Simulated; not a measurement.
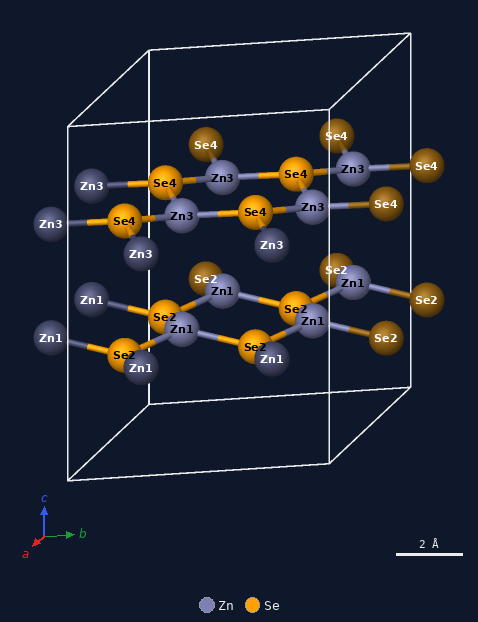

Fig. 1: The structure as given in the input (ball-and-stick view of the 2 × 2 repeat of the cell, with the vacuum cut short, seen slightly off an axis; neighbours outside the cell are drawn fainter; atoms are numbered from 1 in the order of the input). An atom can appear more than once, as a periodic image. Near neighbours in the periodic cell (some may lie outside the picture): Zn has 3 Se at 2.37 Å; Se has 3 Zn at 2.37 Å.

Geometry relaxation of ZnSe (part 1 of 2)

The run: geometry relaxation of ZnSe (slab, 4 atoms in the cell). Method and program: DFT PBE+D3(BJ), scalar-relativistic, plane waves, PAW, PAW set soft_1, no spin polarisation.

The input holds or restrains some coordinates. Forces given for the steps count only the free coordinates. Figures and captions count atoms from 1; the log counts them from 0 in places.

Input:
```yaml
crystal:
  lattice:
    - [4.0653987219, 0.0, 0.0]
    - [-2.032699361, 3.5207385697, 0.0]
    - [0.0, 0.0, 18.0124953652]
  atoms:
    - { symbol: Zn, position: [0.3333333333, 0.6666666667, 0.2682110562] }
    - { symbol: Se, position: [0.6666666667, 0.3333333333, 0.2498265737] }
    - { symbol: Zn, position: [0.3333333333, 1.6666666667, 0.4688713651] }
    - { symbol: Se, position: [0.6666666667, 1.3333333333, 0.4872689499] }
basis:
  ecutwfc: 420
kpoints:
  mp_grid: { grid: [9, 9, 1] }
hamiltonian:
  xc: pbe
  pseudopotentials: { kind: paw, paw: { folder: soft_1 } }
  dispersion: d3bj
scf:
  occupations: { method: gaussian, width: 0.05 }
output:
  forces: true
  eigenvalues: true
relax:
  adjacent_minimum: "off"
  f_tol: 0.003
  max_steps: 20
  constraints: [{ site: 1 }, { sites: [0, 2, 3], fix: xy }]
efield:
  axis: 3
  dipole_correction: true
  ramp_width: 0.04
```

Run on 1 thread of Intel Xeon (Granite Rapids), 32 GiB of memory available, shared host.

Command:
```bash
dft run input.yaml --threads 1 --pin off --max-ram 3072MiB --backend cpu --events-out ev --progress --plain --runs-dir out
```

Log:
```
Engine: dft, x86_64-unknown-linux-gnu
Pseudopotentials: kind: paw
Pseudopotential: Zn, paw, valence charge 12, recommended cutoff 420 eV (normal), [file]
Pseudopotential: Se, paw, valence charge 16, recommended cutoff 420 eV (normal), [file]
Functional definition: PBE
  parameter kappa = 0.804
  parameter beta = 0.06672455060314922
  exchange = pbe_x(kappa = kappa, mu = beta*pi^2/3)
  correlation = pbe_c(beta = beta)
Crystal: 4 atoms, lattice volume = 257.817 Å³
Basis set: ecut = 420 eV, 5017 PW (Γ), exchange–correlation on 60×60×250 points (8 copies of the dense FFT grid, shifted against one another)
Bands: 34, of which v1, the nominal top of the filled ones, is band 28 counted from 1 (27 counted from 0)
Symmetry: 6 space group operations
Space group: P3m1 (ITA 156), of the structure as read, at distance tolerance 6.4e-5 Å
k-points: 12 of 81 (time reversal used)
Non-local potential: Zn, projectors of the file, l = 0: 2, l = 1: 2, l = 2: 3, l = 3: 1
Non-local potential: Se, projectors of the file, l = 0: 2, l = 1: 2, l = 2: 3, l = 3: 1
PAW form: soft (Blöchl's): semilocal exchange-correlation on the pseudo side does not see the compensation charge
PAW one-centre angular grid: Zn, 590 points (default); XC on 64 Gauss nodes
PAW one-centre angular grid: Se, 590 points (default); XC on 64 Gauss nodes
Initial density: superposition of atomic densities (neutral atoms: chi_scale 0, normalization atom)
Initial wavefunctions: pseudopotential atomic-orbital guess
Functional: x = pbe(κ = 0.804, μ = 0.2195149727645171), c = pbe(β = 0.06672455060314922)
SCF iter   1: F=—  HF=-17579.732160 eV  |F-HF|=—  |Δ(HF+E_count)|=         —  Δρ=2.51e-2  dr2=3.04e0  ethr=3.10e-3  p=0.000 e·Å  D=4.51e-6 V/Å  ΔV_dip=-0.00 eV  dr2_dipole=4.55e-10  V_vac-E_F(+/−)=5.50/5.50 eV  ⟨swp⟩=8.2  Hψ=2005  notcnv=0
efield: sawtooth ramp at fractional position 0.8485 (placed from the atoms, in the widest stretch of the axis that holds none; the zero of the levels goes with the place), width 0.0400; the density the first Hamiltonian is built on has a dipole p = 0.000 e·Å; the dipole correction subtracts the counter field D = 4.51e-6 V/Å, which shifts the + side's vacuum level by -0.00 eV against the − side's; the planar-averaged density in the ramp window peaks in size at 8.9e-6 e/Å³
preconditioner: auto → Resta (q_TF=auto, 2.115 Å⁻¹)  ε∞=2.9  [insulator: Δε(μ)=1.899 eV  Ē_g=10.057 eV  σ=0.050 eV  W_gap=1.00  n_scr=54 (ndim 8)  ℏωp=13.9 eV  f_vac=0.572  D(μ)=0.00/eV (n_scr^D=0)  ε∞_Penn≈2.9  vacuum switching on, ρ_ref=7.3e-3 e/Å³]
SCF iter   2: F=—  HF=-17578.913085 eV  |F-HF|=—  |Δ(HF+E_count)|=   8.19e-1  Δρ=1.40e-2  dr2=3.36e-1  ethr=3.10e-3  p=0.000 e·Å  D=1.02e-5 V/Å  ΔV_dip=-0.00 eV  dr2_dipole=2.10e-8  V_vac-E_F(+/−)=5.55/5.55 eV  ⟨swp⟩=3.0  Hψ=804  notcnv=0  defer=17
SCF iter   3: F=—  HF=-17578.824231 eV  |F-HF|=—  |Δ(HF+E_count)|=   8.89e-2  Δρ=5.54e-3  dr2=9.17e-2  ethr=6.00e-4  p=-0.000 e·Å  D=-2.54e-5 V/Å  ΔV_dip=0.00 eV  dr2_dipole=2.76e-10  V_vac-E_F(+/−)=5.41/5.41 eV  ⟨swp⟩=2.0  Hψ=751  notcnv=0  defer=17
SCF iter   4: F=—  HF=-17578.808394 eV  |F-HF|=—  |Δ(HF+E_count)|=   1.58e-2  Δρ=3.07e-3  dr2=1.36e-2  ethr=1.64e-4  p=-0.000 e·Å  D=-2.77e-5 V/Å  ΔV_dip=0.00 eV  dr2_dipole=8.85e-10  V_vac-E_F(+/−)=5.35/5.35 eV  ⟨swp⟩=2.7  Hψ=650  notcnv=0  defer=17
SCF iter   5: F=—  HF=-17578.810111 eV  |F-HF|=—  |Δ(HF+E_count)|=   1.72e-3  Δρ=5.95e-4  dr2=9.04e-4  ethr=2.43e-5  p=-0.000 e·Å  D=-1.35e-5 V/Å  ΔV_dip=0.00 eV  dr2_dipole=1.48e-9  V_vac-E_F(+/−)=5.33/5.33 eV  ⟨swp⟩=2.0  Hψ=696  notcnv=0  defer=17
SCF iter   6: F=—  HF=-17578.810241 eV  |F-HF|=—  |Δ(HF+E_count)|=   1.30e-4  Δρ=1.46e-4  dr2=6.76e-5  ethr=1.61e-6  p=-0.000 e·Å  D=-2.50e-5 V/Å  ΔV_dip=0.00 eV  dr2_dipole=2.69e-11  V_vac-E_F(+/−)=5.32/5.32 eV  ⟨swp⟩=2.0  Hψ=727  notcnv=0  defer=17
SCF iter   7: F=—  HF=-17578.810289 eV  |F-HF|=—  |Δ(HF+E_count)|=   4.78e-5  Δρ=7.84e-5  dr2=1.07e-5  ethr=1.21e-7  p=-0.000 e·Å  D=-2.36e-5 V/Å  ΔV_dip=0.00 eV  dr2_dipole=6.56e-12  V_vac-E_F(+/−)=5.32/5.32 eV  ⟨swp⟩=2.9  Hψ=685  notcnv=0  defer=17
SCF iter   8: F=—  HF=-17578.810300 eV  |F-HF|=—  |Δ(HF+E_count)|=   1.11e-5  Δρ=2.38e-5  dr2=1.17e-6  ethr=1.91e-8  p=-0.000 e·Å  D=-2.41e-5 V/Å  ΔV_dip=0.00 eV  dr2_dipole=1.89e-13  V_vac-E_F(+/−)=5.32/5.32 eV  ⟨swp⟩=2.0  Hψ=727  notcnv=0  defer=17
SCF iter   9: F=-17578.810300 eV  HF=-17578.810300 eV  |F-HF|=1.48e-8  |Δ(HF+E_count)|=   6.67e-7  Δρ=4.58e-6  dr2=3.59e-8  ethr=4.02e-10  p=-0.000 e·Å  D=-2.41e-5 V/Å  ΔV_dip=0.00 eV  dr2_dipole=4.00e-14  V_vac-E_F(+/−)=5.32/5.32 eV  ⟨swp⟩=12.7  Hψ=2201  notcnv=0
SCF 1 converged in 9 iterations: F = -17578.810300 eV  dr2 = 3.59e-8
  greatest PAW one-centre occupation: 1.000 electrons in one spin orbital (limit 2), on the Se atom at site 1 (counted from 0), in its partial waves of l = 2
relax step   1: F+E_penalty+E_count = -17578.81030048 eV  Δ(F+E_penalty+E_count) = +0.000e0 eV  max|allowed force component| = 1.625e-2 eV/Å  Δτ_max = 0.0000 Å  (9 SCF iters, dr2 threshold 2.25e-7 eV, accepted)
Initial density: handed on by an earlier stage of this run
Initial wavefunctions: those handed on with the density
iter 1 solved again at ethr=1.85e-5 eV; its pass at ethr=3.10e-3 eV (dr2=1.04e-2 eV) is discarded
SCF iter   1: F=—  HF=-17578.809185 eV  |F-HF|=—  |Δ(HF+E_count)|=         —  Δρ=2.65e-3  dr2=1.03e-2  ethr=1.85e-5  p=-0.000 e·Å  D=-5.98e-5 V/Å  ΔV_dip=0.00 eV  dr2_dipole=1.65e-4  V_vac-E_F(+/−)=5.32/5.32 eV  ⟨swp⟩=1.8  Hψ=1884  notcnv=0  defer=16
efield: sawtooth ramp at fractional position 0.8485 (handed on by an earlier solve), width 0.0400; the density the first Hamiltonian is built on has a dipole p = -0.000 e·Å; the dipole correction subtracts the counter field D = -5.98e-5 V/Å, which shifts the + side's vacuum level by +0.00 eV against the − side's; the planar-averaged density in the ramp window peaks in size at 1.4e-5 e/Å³
preconditioner: auto → Resta (q_TF=auto, 2.115 Å⁻¹)  ε∞=2.7  [insulator: Δε(μ)=1.535 eV  Ē_g=10.587 eV  σ=0.050 eV  W_gap=1.00  n_scr=54 (ndim 8)  ℏωp=13.9 eV  f_vac=0.580  D(μ)=0.00/eV (n_scr^D=0)  ε∞_Penn≈2.7  vacuum switching on, ρ_ref=8.1e-3 e/Å³]
SCF iter   2: F=—  HF=-17578.809935 eV  |F-HF|=—  |Δ(HF+E_count)|=   7.51e-4  Δρ=1.35e-3  dr2=2.48e-3  ethr=1.84e-5  p=-0.004 e·Å  D=-3.02e-3 V/Å  ΔV_dip=0.05 eV  dr2_dipole=5.78e-6  V_vac-E_F(+/−)=5.35/5.30 eV  ⟨swp⟩=2.0  Hψ=470  notcnv=0  defer=16
SCF iter   3: F=—  HF=-17578.811072 eV  |F-HF|=—  |Δ(HF+E_count)|=   1.14e-3  Δρ=3.14e-4  dr2=2.29e-4  ethr=4.42e-6  p=-0.001 e·Å  D=-5.98e-4 V/Å  ΔV_dip=0.01 eV  dr2_dipole=4.32e-6  V_vac-E_F(+/−)=5.32/5.31 eV  ⟨swp⟩=2.0  Hψ=692  notcnv=0  defer=16
SCF iter   4: F=—  HF=-17578.811175 eV  |F-HF|=—  |Δ(HF+E_count)|=   1.03e-4  Δρ=1.79e-4  dr2=4.91e-5  ethr=4.09e-7  p=-0.001 e·Å  D=-1.00e-3 V/Å  ΔV_dip=0.02 eV  dr2_dipole=2.47e-6  V_vac-E_F(+/−)=5.33/5.31 eV  ⟨swp⟩=2.0  Hψ=595  notcnv=0  defer=16
SCF iter   5: F=—  HF=-17578.811168 eV  |F-HF|=—  |Δ(HF+E_count)|=   7.15e-6  Δρ=9.11e-5  dr2=1.24e-5  ethr=8.76e-8  p=-0.001 e·Å  D=-6.43e-4 V/Å  ΔV_dip=0.01 eV  dr2_dipole=1.97e-7  V_vac-E_F(+/−)=5.32/5.31 eV  ⟨swp⟩=2.0  Hψ=583  notcnv=0  defer=16
SCF iter   6: F=—  HF=-17578.811150 eV  |F-HF|=—  |Δ(HF+E_count)|=   1.77e-5  Δρ=1.75e-5  dr2=5.85e-7  ethr=2.21e-8  p=-0.001 e·Å  D=-5.09e-4 V/Å  ΔV_dip=0.01 eV  dr2_dipole=1.17e-9  V_vac-E_F(+/−)=5.32/5.31 eV  ⟨swp⟩=2.0  Hψ=590  notcnv=0  defer=16
SCF iter   7: F=—  HF=-17578.811151 eV  |F-HF|=—  |Δ(HF+E_count)|=   8.01e-7  Δρ=5.62e-6  dr2=8.57e-8  ethr=1.04e-9  p=-0.001 e·Å  D=-5.32e-4 V/Å  ΔV_dip=0.01 eV  dr2_dipole=6.06e-9  V_vac-E_F(+/−)=5.32/5.31 eV  ⟨swp⟩=2.0  Hψ=703  notcnv=0  defer=16
SCF iter   8: F=-17578.811151 eV  HF=-17578.811151 eV  |F-HF|=3.70e-9  |Δ(HF+E_count)|=   5.38e-8  Δρ=9.73e-7  dr2=2.91e-9  ethr=2.95e-11  p=-0.001 e·Å  D=-5.17e-4 V/Å  ΔV_dip=0.01 eV  dr2_dipole=8.71e-13  V_vac-E_F(+/−)=5.32/5.31 eV  ⟨swp⟩=11.1  Hψ=1983  notcnv=0
SCF 2 converged in 8 iterations: F = -17578.811151 eV  dr2 = 2.91e-9
  greatest PAW one-centre occupation: 1.000 electrons in one spin orbital (limit 2), on the Se atom at site 3 (counted from 0), in its partial waves of l = 2
relax step   2: F+E_penalty+E_count = -17578.81115082 eV  Δ(F+E_penalty+E_count) = -8.503e-4 eV  max|allowed force component| = 2.400e-2 eV/Å  Δτ_max = 0.1429 Å  (8 SCF iters, accepted)
SCF iter   1: F=—  HF=-17578.811751 eV  |F-HF|=—  |Δ(HF+E_count)|=         —  Δρ=5.80e-4  dr2=9.08e-4  ethr=8.05e-6  p=-0.001 e·Å  D=-5.10e-4 V/Å  ΔV_dip=0.01 eV  dr2_dipole=4.19e-5  V_vac-E_F(+/−)=5.32/5.31 eV  ⟨swp⟩=4.7  Hψ=1129  notcnv=0  defer=18
efield: sawtooth ramp at fractional position 0.8485 (handed on by an earlier solve), width 0.0400; the density the first Hamiltonian is built on has a dipole p = -0.001 e·Å; the dipole correction subtracts the counter field D = -5.10e-4 V/Å, which shifts the + side's vacuum level by +0.01 eV against the − side's; the planar-averaged density in the ramp window peaks in size at 1.1e-5 e/Å³
preconditioner: auto → Resta (q_TF=auto, 2.115 Å⁻¹)  ε∞=2.7  [insulator: Δε(μ)=1.497 eV  Ē_g=10.597 eV  σ=0.050 eV  W_gap=1.00  n_scr=54 (ndim 8)  ℏωp=13.9 eV  f_vac=0.581  D(μ)=0.00/eV (n_scr^D=0)  ε∞_Penn≈2.7  vacuum switching on, ρ_ref=8.1e-3 e/Å³]
SCF iter   2: F=—  HF=-17578.811612 eV  |F-HF|=—  |Δ(HF+E_count)|=   1.40e-4  Δρ=2.82e-4  dr2=1.29e-4  ethr=1.62e-6  p=0.001 e·Å  D=1.01e-3 V/Å  ΔV_dip=-0.02 eV  dr2_dipole=1.20e-7  V_vac-E_F(+/−)=5.30/5.31 eV  ⟨swp⟩=2.0  Hψ=538  notcnv=0  defer=17
SCF iter   3: F=—  HF=-17578.811625 eV  |F-HF|=—  |Δ(HF+E_count)|=   1.30e-5  Δρ=9.03e-5  dr2=1.43e-5  ethr=2.30e-7  p=0.001 e·Å  D=9.43e-4 V/Å  ΔV_dip=-0.02 eV  dr2_dipole=2.50e-8  V_vac-E_F(+/−)=5.29/5.31 eV  ⟨swp⟩=2.5  Hψ=623  notcnv=0  defer=17
SCF iter   4: F=—  HF=-17578.811608 eV  |F-HF|=—  |Δ(HF+E_count)|=   1.64e-5  Δρ=5.93e-5  dr2=4.98e-6  ethr=2.55e-8  p=0.001 e·Å  D=9.37e-4 V/Å  ΔV_dip=-0.02 eV  dr2_dipole=3.16e-8  V_vac-E_F(+/−)=5.29/5.31 eV  ⟨swp⟩=2.0  Hψ=595  notcnv=0  defer=17
SCF iter   5: F=—  HF=-17578.811608 eV  |F-HF|=—  |Δ(HF+E_count)|=   6.44e-7  Δρ=1.59e-5  dr2=3.98e-7  ethr=8.90e-9  p=0.001 e·Å  D=8.90e-4 V/Å  ΔV_dip=-0.02 eV  dr2_dipole=1.77e-8  V_vac-E_F(+/−)=5.29/5.31 eV  ⟨swp⟩=2.0  Hψ=583  notcnv=0  defer=17
SCF iter   6: F=-17578.811608 eV  HF=-17578.811608 eV  |F-HF|=2.24e-8  |Δ(HF+E_count)|=   3.08e-8  Δρ=3.02e-6  dr2=2.56e-8  ethr=6.43e-11  p=0.001 e·Å  D=8.38e-4 V/Å  ΔV_dip=-0.02 eV  dr2_dipole=1.86e-10  V_vac-E_F(+/−)=5.29/5.31 eV  ⟨swp⟩=9.7  Hψ=2021  notcnv=0
SCF 3 converged in 6 iterations: F = -17578.811608 eV  dr2 = 2.56e-8
relax step   3: F+E_penalty+E_count = -17578.81160784 eV  Δ(F+E_penalty+E_count) = -4.570e-4 eV  max|allowed force component| = 6.124e-3 eV/Å  Δτ_max = 0.0379 Å  (6 SCF iters, dr2 threshold 3.60e-8 eV, accepted)
```

The PBE+D3(BJ) relaxation behind this (4 atoms in its input) took 23 s of wall time on one thread of Intel Xeon 6975P-C (Granite Rapids). The machine was shared, so the time is rough. The program was a development build.
